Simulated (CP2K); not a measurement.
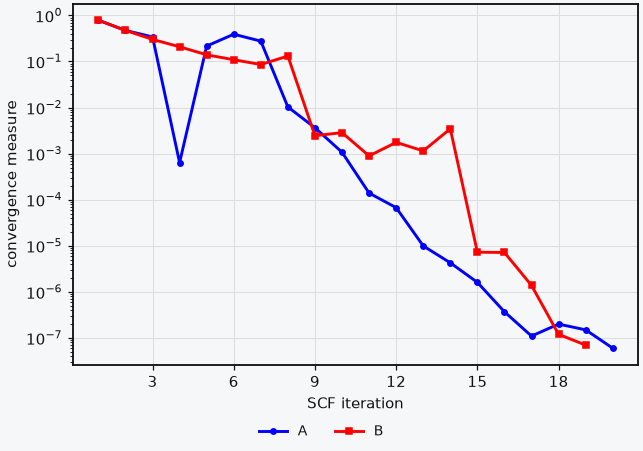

Two SCF runs that differ in one setting.
The run: H4NPZn (SMILES P[NH][ZnH]), by RHF MNDO (CP2K).

A: eps_diis set to 0.5 (from 0.1)
B: usual settings

> Which runs converged, and in how many iterations?

Run B converged in 19 iterations. Run A converged in 20 iterations. CP2K mixes the density linearly, with weight alpha, until the error falls below EPS_DIIS, and only then turns to DIIS. That happens at step 8 with the usual settings and at step 3 in the changed run. Both end at the same energy within 1 meV.

Run times: of two timed runs behind this (inputs of 7 atoms), the shorter took 0.86 s of wall time and the longer 0.88 s, on one thread of Intel Xeon 6975P-C (Granite Rapids). The hosts were shared with other jobs.
